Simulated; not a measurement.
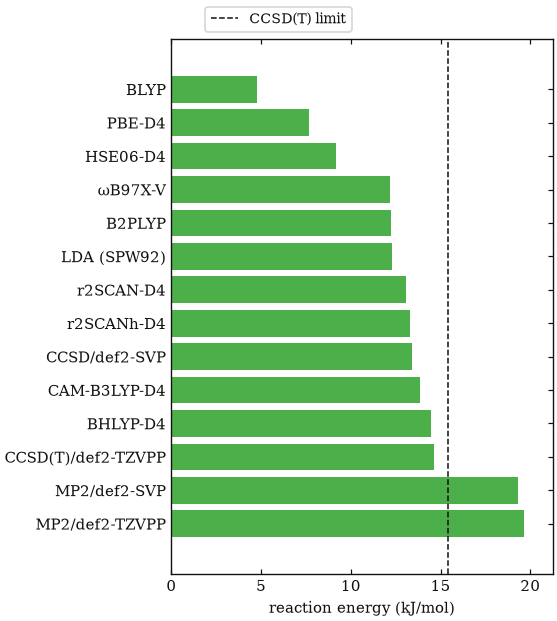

Electronic reaction energy of C₂H₈O₂Si (COC[SiH2]O) + BH₂OF (OBF) → BSiH₄O₂F (O[SiH2]B(O)F) + C₂H₆O (COC) (SMILES in brackets) at several levels (functionals in def2-TZVPP unless a basis is named), isolated molecules at PBE0-D4 triple-zeta geometries, minima by their frequencies, no zero-point or thermal terms. The line is frozen-core CCSD(T) at the basis limit (MP2 extrapolated from triple and quadruple zeta, plus CCSD(T) less MP2 in a smaller set). B2PLYP holds a correlation term that converges slowly with the basis, so part of the distance to the limit is basis error. No dispersion term is added to BLYP and B2PLYP. The distance of CCSD/def2-SVP, CCSD(T)/def2-TZVPP, MP2/def2-SVP and MP2/def2-TZVPP to the limit includes basis error.

What range do the values span, the line included?

From 4.8 kJ/mol (BLYP) to 19.7 kJ/mol (MP2/def2-TZVPP).

Give the values.

```
             level  kJ/mol  less CCSD(T) limit
              BLYP     4.8               −10.6
            PBE-D4     7.7                −7.7
          HSE06-D4     9.2                −6.2
           ωB97X-V    12.2                −3.2
            B2PLYP    12.3                −3.1
       LDA (SPW92)    12.3                −3.1
         r2SCAN-D4    13.1                −2.3
        r2SCANh-D4    13.3                −2.1
     CCSD/def2-SVP    13.4                −2.0
      CAM-B3LYP-D4    13.8                −1.5
          BHLYP-D4    14.5                −0.9
CCSD(T)/def2-TZVPP    14.6                −0.8
      MP2/def2-SVP    19.3                 3.9
    MP2/def2-TZVPP    19.7                 4.3
     CCSD(T) limit    15.4                 0.0
```

Caveats: one conformer of each flexible molecule.
